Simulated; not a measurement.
# How settings change the result for twisted Ti3C2O2 MXene bilayer, 38.21° (98 atoms), part 2 of 3

Aim: see how far forces and energy of twisted Ti3C2O2 MXene bilayer, 38.21° (98 atoms) move when the settings change, and what each change costs. A setting counts as converged where the r.m.s. difference of forces stays under 1 % of the r.m.s. force.

Kohn-Sham DFT, PBE+D4, PAW (set soft_2), plane waves.

The cell: 42 Ti, 28 C and 28 O. The main run has no spin polarisation.

So far. Step 3 (Accuracy high): Forces differ from the reference by 0.002 meV/Å r.m.s., 9.0e-4 % of their size. Step 4 (Functional RPBE+D4): Forces differ from the reference by 22 meV/Å r.m.s., 8.9 % of their size.

## Step 5: Cutoff 200 eV

A lower cutoff means fewer plane waves; the question is what that does to the forces. It goes from 420 to 200 eV.

This step: Kohn-Sham DFT, PBE+D4, PAW (set soft_2), plane waves.

Contents of input.yaml:

```yaml
crystal:
  lattice:
    - [8.0431, 0.0, 0.0]
    - [-4.02155, 6.96553, 0.0]
    - [0.0, 0.0, 30.52]
  atoms:
    [... the 98 atom lines of step 2 ...]
kpoints:
  mp_grid: { grid: [2, 2, 1] }
hamiltonian:
  xc: pbe
  dispersion: d4
scf:
  occupations: { method: fermi_dirac, width: 0.05 }
output:
  forces: true
  populations: true
  dos:
    method: { smearing: { sigma: 0.08 } }
    de: 0.1
    projected:
      site_lists:
        C: [C]
        O: [O]
        Ti: [Ti]
        layer_1: [0, 1, 2, 3, 4, 5, 6, 7, 8, 9, 10, 11, 12, 13, 14, 15, 16, 17, 18, 19, 20, 21, 22, 23, 24, 25, 26, 27, 28, 29, 30, 31, 32, 33, 34, 35, 36, 37, 38, 39, 40, 41, 42, 43, 44, 45, 46, 47, 48]
        layer_2: [49, 50, 51, 52, 53, 54, 55, 56, 57, 58, 59, 60, 61, 62, 63, 64, 65, 66, 67, 68, 69, 70, 71, 72, 73, 74, 75, 76, 77, 78, 79, 80, 81, 82, 83, 84, 85, 86, 87, 88, 89, 90, 91, 92, 93, 94, 95, 96, 97]
  eigenvalues: true
basis:
  ecutwfc: "200 eV"
```

The run is started by

```
> dft run input.yaml --threads 4 --pin off --max-ram 8192MiB --backend cpu --events-out ev --progress --plain --runs-dir out
```

Numbers of over 12 decimals in the logs are rounded to 6 here.

The program printed:

```text
Warning: basis.ecutwfc = 200 eV is below the records' recommended 420 eV, and the density's cutoff is lower with it unless basis.ecutrho_ratio is high enough to keep the records' density cutoff: compare with a run at a higher cutoff
[...]
Crystal: 98 atoms, lattice volume = 1709.866 Å³
Basis set: ecut = 200 eV, 11039 PW (Γ), exchange–correlation on 80×80×288 points (8 copies of the dense FFT grid, shifted against one another)
Bands: 490, of which v1, the nominal top of the filled ones, is band 392 counted from 1 (391 counted from 0)
Symmetry: 1 space group operations
[...]
k-points: 4
[...]
SCF iter   1: F=—  HF=-127629.824224 eV  |F-HF|=—  |Δ(HF+E_count)|=         —  Δρ=9.16e-2  dr2=6.39e1  ethr=1.77e-3  ⟨swp⟩=6.0  Hψ=7924  notcnv=0  defer=216
[...]
SCF iter  13: F=-127600.482559 eV  HF=-127600.482559 eV  |F-HF|=2.36e-9  |Δ(HF+E_count)|=   9.21e-8  Δρ=6.67e-7  dr2=1.14e-8  ethr=1.28e-11  ⟨swp⟩=4.0  Hψ=5617  notcnv=0
SCF 1 converged in 13 iterations: F = -127600.482559 eV  dr2 = 1.14e-8
[...]
SCF converged after 13 iterations
Free energy (F): -127600.482559 eV
[...]
Internal energy: -127600.387281 eV  (E = F + TS)
E sigma→0 (E₀):  -127600.434920 eV
Entropy (-TS):   -0.095278 eV (-0.972 meV/atom)
Fermi energy:    5.233691 eV
[...]
--- Forces (eV/Å), atoms counted from 1 ---
  atom   1  Ti    -0.05863665    -0.10547845    -0.22022963
  atom   2  C      0.02480707     0.17125598    -0.44396513
  atom   3  C     -0.18033513     0.17901632     0.94634125
  atom   4  Ti    -0.01540078    -0.33666265    -0.85589240
  atom   5  Ti    -0.02138323     0.13338278     1.03329713
  atom   6  O      0.31402915     0.09798782     0.64612525
  atom   7  O      0.03479025    -0.00133852    -0.77559127
  atom   8  Ti     0.07990281     0.14862422    -0.63513572
  atom   9  C      0.00131608    -0.13419671    -0.48688279
  atom  10  C     -0.03993643    -0.17249848     1.06714179
  atom  11  Ti    -0.12012469    -0.28140325    -1.12040284
  atom  12  Ti     0.31940612     0.32776152     1.40885592
  atom  13  O      0.49750696    -0.13246713     0.89075632
  atom  14  O     -0.14737882    -0.64762313    -1.12718058
[...]
atom  97  O     -0.02889000     0.03150509     0.88668223
  atom  98  O      0.17669974     0.30209075    -0.97059072
  max |Σ_I F_I| component: 5.44e-5 eV/Å
--- Band table (eV) ---
[...]
--- Löwdin populations: 98 sites ---
  site symbol       q [e]
     0     Ti     11.2090
     1      C      4.7992
     2      C      4.7986
[...]
97      O      6.6036
  spilling = 0.002754 (of n_electrons = 784.000000)
```

Wall time 37 s (4 threads of Intel Xeon 6975P-C (Granite Rapids), shared host); peak memory 5.5 GiB.

The program notes that the cutoff lies under the one recommended for these potentials.

Forces differ from the reference by 457 meV/Å r.m.s., 183 % of their size, far over a tolerance of 1 %; the energy by +4255 meV/atom. The setting is coarser than the default on purpose.

## Step 6: Isolated slab (cell lengthened by the program)

Periodic images along the normal couple through the vacuum; this run cuts them off.

input.yaml, as its differences from that of step 5:

```diff
@@ -7,2 +7,3 @@
     [... the 98 atom lines of step 2 ...]
+  periodic: [true, true, false]
 kpoints:
@@ -28,3 +29,4 @@
   eigenvalues: true
-basis:
-  ecutwfc: "200 eV"
+  write_density: true
+  write_potential: true
+  volumetric_format: npy
```

The program printed:

```text
Warning: crystal.periodic: the lattice vector that does not repeat stood 0.000° off the slab's normal, 30.520 Å along it as the deck builds it. The run solves the slab on a vector along the normal, 56.918 Å long, with every atom where it was (on the deck's vector they left 13.96 Å outside them, and the widest stretch free of ions among them is 2.70 Å). [...]
crystal.periodic: the lattice vector that does not repeat stood 0.000° off the slab's normal, 30.520 Å along it as the deck builds it. The run solves the slab on a vector along the normal, 56.918 Å long, with every atom where it was (on the deck's vector they left 13.96 Å outside them, [...]
[...]
Crystal: 98 atoms, lattice volume = 3188.792 Å³
Basis set: ecut = 420 eV, 62513 PW (Γ), exchange–correlation on 108×108×768 points (8 copies of the dense FFT grid, shifted against one another)
Bands: 490, of which v1, the nominal top of the filled ones, is band 392 counted from 1 (391 counted from 0)
Symmetry: 1 space group operations
[...]
k-points: 4
[...]
SCF iter   1: F=—  HF=-128017.756578 eV  |F-HF|=—  |Δ(HF+E_count)|=         —  Δρ=4.74e-3  dr2=3.26e0  ethr=1.77e-3  ⟨swp⟩=10.2  Hψ=17589  notcnv=0  defer=121
[...]
SCF iter   9: F=—  HF=-128017.488934 eV  |F-HF|=—  |Δ(HF+E_count)|=   3.14e-6  Δρ=2.61e-6  dr2=1.73e-7  ethr=3.94e-10  ⟨swp⟩=3.0  Hψ=4696  notcnv=0  defer=259
SCF iter  10: F=-128017.488935 eV  HF=-128017.488935 eV  |F-HF|=3.34e-7  |Δ(HF+E_count)|=   1.04e-6  Δρ=1.23e-6  dr2=6.19e-8  ethr=1.28e-11  ⟨swp⟩=63.5  Hψ=32616  notcnv=0
SCF 1 converged in 10 iterations: F = -128017.488935 eV  dr2 = 6.19e-8
[...]
SCF converged after 10 iterations
the last check of whether an eigenvalue changes by more than its tolerance under the output density was not made (no_room)
Free energy (F): -128017.488935 eV
[...]
Internal energy: -128017.385048 eV  (E = F + TS)
E sigma→0 (E₀):  -128017.436992 eV
Entropy (-TS):   -0.103887 eV (-1.060 meV/atom)
Fermi energy:    -6.012916 eV
[...]
Σ components = -128017.488935   (vs F -128017.488935, Δ=0.00e0)
--- Forces (eV/Å), atoms counted from 1 ---
  atom   1  Ti    -0.02034660    -0.08832744    -0.14873196
  atom   2  C      0.03052140     0.17258735    -0.33735392
  atom   3  C     -0.17053706     0.15164194     0.79150906
  atom   4  Ti     0.04086986    -0.19327939     0.26643066
[...]
atom  98  O      0.09932648    -0.00936264    -0.15407763
  max |Σ_I F_I| component: 2.64e-5 eV/Å
--- Band table (eV) ---
[...]
--- Löwdin populations: 98 sites ---
  site symbol       q [e]
     0     Ti     11.1419
     1      C      4.8504
     2      C      4.8493
[...]
97      O      6.6023
  spilling = 0.003375 (of n_electrons = 784.000000)
```

Run time: 3.5 min. Hardware: 4 threads; peak memory 7.4 GiB; 14 min of CPU time.

The program notes that it cut back its work space to fit the memory limit and it set the height of the cell itself.

Forces differ from the reference by 0.066 meV/Å r.m.s., 0.027 % of their size; the energy by +0.21 meV/atom. It took 2.2 times the reference's time (shared host, so rough).

Read from the output:

```
free energy                             : -128017.4889 eV
free energy per atom                    : -1306.3009 eV/atom
SCF cycles                              : 10
r.m.s. force component                  : 0.25 eV/Å
longest force                           : 0.9186 eV/Å
Fermi energy                            : -6.013 eV
levels partly filled by over 2 per cent : 7
potential 4.5 Å over the upper face     : 6.015 eV
potential 4.5 Å under the lower face    : 6.01 eV
spilling of the projection              : 0.003375
```

Length of the force by element:

```csv
element,coordination,atoms,mean length of the force (eV/Å),spread,least,most
C,all,28,0.623,0.171,0.192,0.919
O,all,28,0.235,0.0837,0.126,0.448
Ti,all,42,0.323,0.116,0.130,0.574
```

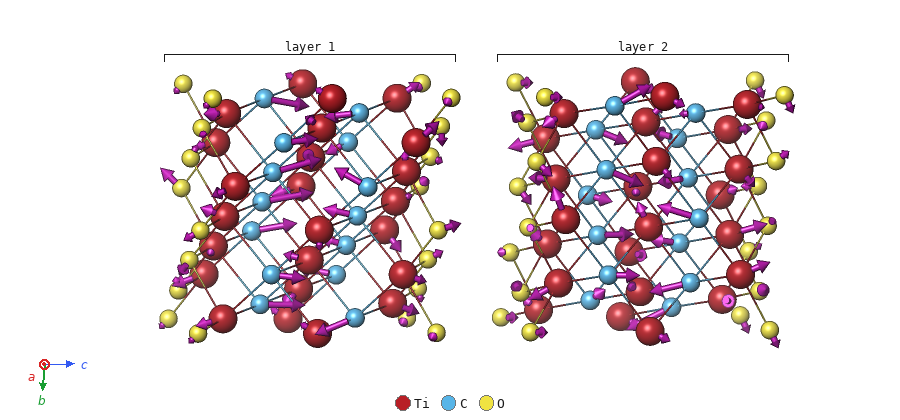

Forces as arrows; the longest in the cell is 0.919 eV/Å. Bonds to atoms that aren't drawn are left out. Some periodic images of atoms are drawn too.

Löwdin charges by element (they lack the spilled electrons, 0.027 e an atom on average):

```csv
element,coordination,atoms,mean charge (e),spread,least,most
C,all,28,-0.849,0.0016,-0.852,-0.846
O,all,28,-0.605,0.0044,-0.614,-0.598
Ti,all,42,1.03,0.122,0.857,1.13
```

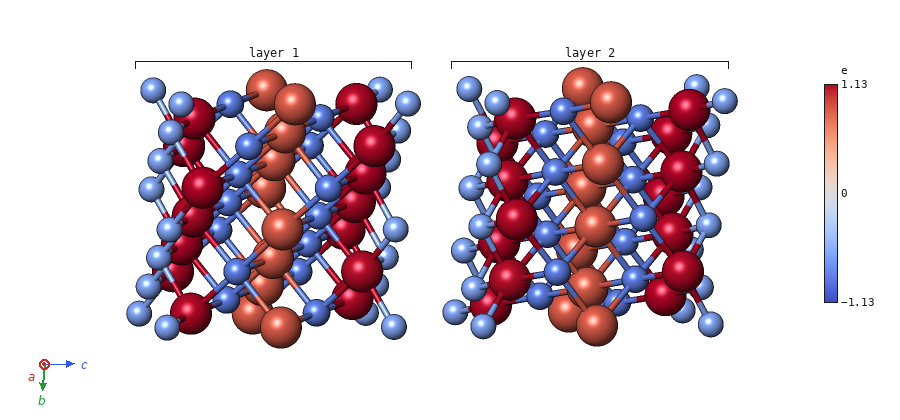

Atoms coloured by Löwdin charge. Bonds to atoms that aren't drawn are left out. Some periodic images of atoms are drawn too.

By region:

```csv
region,atoms,mean length of the force (eV/Å)
layer 1,49,0.389
layer 2,49,0.378
```

States in the cell by windows of 1 eV, zero at the Fermi level; the larger projections on atomic orbitals stand beside the total:

```csv
from (eV),to (eV),total,layer 1,layer 2,Ti d,O p,C p,C s
-14,-12,0.0,0.0,0.0,0.0,0.0,0.0,0.0
-12,-11,7.0,3.5,3.5,0.2,0.0,0.1,3.1
-11,-10,22.2,11.1,11.1,3.2,0.3,0.5,13.6
-10,-9,26.8,13.3,13.3,5.9,0.2,0.2,18.5
-9,-7,0.0,0.0,0.0,0.0,0.0,0.0,0.0
-7,-6,3.1,1.5,1.5,0.8,1.0,0.7,0.0
-6,-5,53.6,27.0,26.3,13.1,29.6,6.2,0.5
-5,-4,108.8,53.9,54.3,25.0,63.2,14.8,1.1
-4,-3,48.0,23.6,23.9,14.2,15.5,15.6,0.5
-3,-2,69.6,34.5,34.7,24.9,13.4,28.8,0.5
-2,-1,41.3,20.6,20.3,13.6,6.8,19.5,0.3
-1,0,12.4,6.1,6.2,4.4,2.8,4.8,0.0
0,1,22.2,11.0,11.0,16.1,2.6,3.1,0.1
1,2,61.4,30.5,30.4,52.8,3.9,3.3,0.4
```

The curve was stored every 0.10 eV, coarse against its broadening of 0.08 eV, so these counts are rough.

Between -26 and -14 eV lie 56 more states.

The stored curve holds about 449 of the 784 electrons; the rest, give or take the few that broadening carries across the Fermi level, lie in deeper levels below its range.

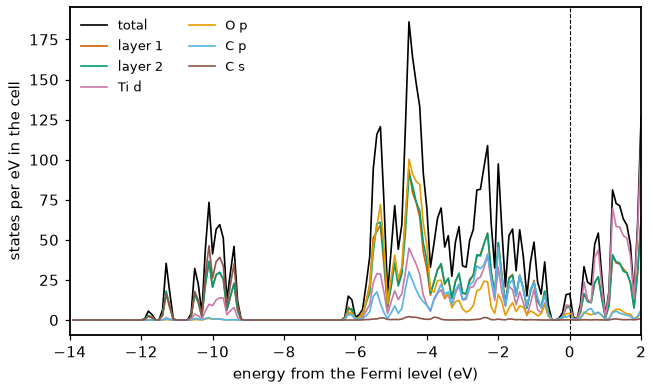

Total and projected density of states, with the broadening of the input.

The levels nearest the highest filled one (over half full), pooled over k-points and spins:

```csv
level less the highest filled one (eV),occupation
-0.0658,1.61
-0.045,1.47
-0.044,1.46
-0.043,1.45
-0.0288,1.33
0,1.06
0.355,0.002
0.374,0.001
0.381,0.001
0.401,0.001
0.412,0.001
0.421,0
```

Planar average of the electrostatic potential energy along the normal, with the Fermi level as zero, after a running mean with a triangular window 4 Å wide at its base:

```csv
height (Å),potential energy (eV)
0.0,6.01
2.2,6.01
4.6,5.86
6.8,-3.87
9.0,-8.81
11.4,-8.64
13.6,-6.66
15.9,-0.58
18.2,-9.07
20.5,-8.64
22.7,-8.65
25.0,4.15
27.3,6.01
29.5,6.02
31.7,6.02
34.1,6.02
36.3,6.02
38.5,6.02
40.9,6.02
43.1,6.01
45.4,6.01
47.7,6.01
50.0,6.01
52.2,6.01
54.5,6.01
56.8,6.01
```

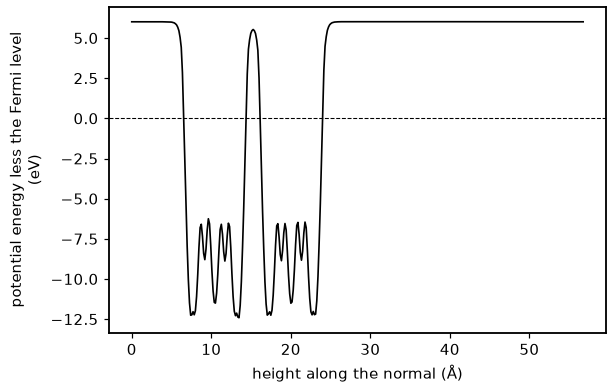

Planar average of the electrostatic potential energy; the dashed line is the Fermi level.

## Step 7: Γ point alone

Γ alone is the cheapest sampling; it is sound only if the cell is large enough.

input.yaml, as its differences from that of step 6:

```diff
@@ -7,5 +7,4 @@
     [... the 98 atom lines of step 2 ...]
-  periodic: [true, true, false]
 kpoints:
-  mp_grid: { grid: [2, 2, 1] }
+  mp_grid: { grid: [1, 1, 1] }
 hamiltonian:
@@ -29,4 +28 @@
   eigenvalues: true
-  write_density: true
-  write_potential: true
-  volumetric_format: npy
```

The program printed:

```text
[...]
Crystal: 98 atoms, lattice volume = 1709.866 Å³
Basis set: ecut = 420 eV, 33491 PW (Γ), exchange–correlation on 108×108×432 points (8 copies of the dense FFT grid, shifted against one another)
Bands: 490, of which v1, the nominal top of the filled ones, is band 392 counted from 1 (391 counted from 0)
Symmetry: 1 space group operations
[...]
k-points: 1
[...]
SCF iter   1: F=—  HF=-128014.945708 eV  |F-HF|=—  |Δ(HF+E_count)|=         —  Δρ=8.53e-3  dr2=4.67e0  ethr=1.77e-3  ⟨swp⟩=6.0  Hψ=2032  notcnv=0
[...]
SCF iter  11: F=-128014.481796 eV  HF=-128014.481796 eV  |F-HF|=2.35e-8  |Δ(HF+E_count)|=   1.69e-7  Δρ=1.00e-6  dr2=5.81e-8  ethr=1.28e-11  ⟨swp⟩=13.0  Hψ=1862  notcnv=0
SCF 1 converged in 11 iterations: F = -128014.481796 eV  dr2 = 5.81e-8
[...]
SCF converged after 11 iterations
Free energy (F): -128014.481796 eV
[...]
Internal energy: -128013.957010 eV  (E = F + TS)
E sigma→0 (E₀):  -128014.219403 eV
Entropy (-TS):   -0.524785 eV (-5.355 meV/atom)
Fermi energy:    5.769439 eV
[...]
--- Forces (eV/Å), atoms counted from 1 ---
  atom   1  Ti    -0.27724655    -0.11454342    -0.16467998
  atom   2  C      0.15604319     0.16237106    -0.27144188
  atom   3  C      0.13360813     0.27493814     0.62111099
  atom   4  Ti    -0.13976020    -0.24752737     0.03028201
  atom   5  Ti    -0.24547357    -0.21000890     0.07344350
  atom   6  O      0.20137639     0.05459886     0.13703778
  atom   7  O      0.12299243     0.19028900    -0.29676860
  atom   8  Ti    -0.13645613    -0.01044060    -0.31342530
  atom   9  C      0.25460202    -0.07740199    -0.35583053
  atom  10  C      0.23189315    -0.12269533     0.77333172
  atom  11  Ti    -0.11315448     0.03868671    -0.06901363
  atom  12  Ti    -0.14395150    -0.06398310     0.18783445
  atom  13  O      0.26240516    -0.08563553     0.23881546
  atom  14  O      0.04236530    -0.17808229    -0.53760415
[...]
atom  97  O      0.09417210    -0.16681868     0.35314080
  atom  98  O      0.17033588    -0.13198822    -0.38389023
  max |Σ_I F_I| component: 1.55e-4 eV/Å
--- Band table (eV) ---
[...]
--- Löwdin populations: 98 sites ---
  site symbol       q [e]
     0     Ti     11.1360
     1      C      4.8543
     2      C      4.8549
[...]
97      O      6.6077
  spilling = 0.003432 (of n_electrons = 784.000000)
```

Run time: 18 s. Hardware: 4 threads; peak memory 2.6 GiB; 65 s of CPU time.

Forces differ from the reference by 162 meV/Å r.m.s., 65 % of their size, far over a tolerance of 1 %; the energy by +31 meV/atom. The setting is coarser than the default on purpose.

## Step 8: All settings compared

Differences are against the plane-wave reference (Kohn-Sham DFT, PBE+D4, PAW (set soft_2), plane waves), whose r.m.s. force component is 0.250 eV/Å. Energies are set beside the reference only for runs with its functional, potentials and electron count. Times are for 4 threads of Intel Xeon 6975P-C (Granite Rapids), shared host. The reference's time includes grids, which some other runs skip.

```csv
run,"Δ force, r.m.s. (meV/Å)",share of r.m.s. force (%),Δ energy (meV/atom),cycles,time,host memory (GiB)
reference,-,-,-,10,96 s,5.6
accuracy high,0.002,9.0e-4,0,10,90 s,5.7
functional RPBE+D4,22.1,8.86,-,10,88 s,5.6
cutoff 200 eV,457,183,4255,13,37 s,5.5
isolated slab (cell lengthened by the program),0.066,0.0266,0.211,10,3.5 min,7.4
Γ point alone,162,64.8,30.9,11,18 s,2.6
```

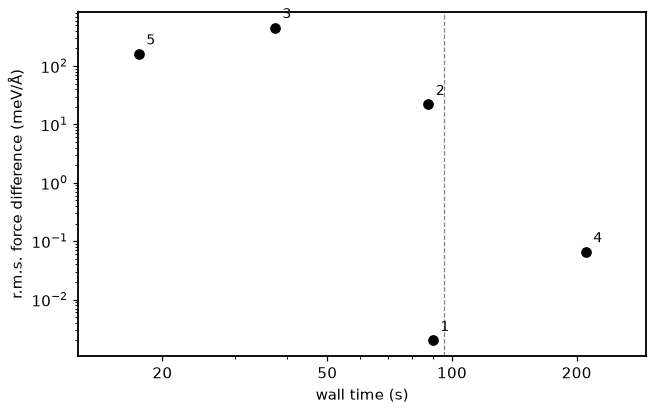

Force difference from the reference against wall time; the dashed line marks the reference's time. Points: 1 accuracy high; 2 functional RPBE+D4; 3 cutoff 200 eV; 4 isolated slab (cell lengthened by the program); 5 Γ point alone.

(Continued in part 3 of 3.)

[Logs are printed without paths, hosts, clocks, repeated set-up lines and the standing remarks that a program may print on its own settings, such as how far it seeks lower states.]

[Hosts, paths, dates, database ids (printed as entryN), source tags and the programs' standing remarks are cut or masked in the printed files.]
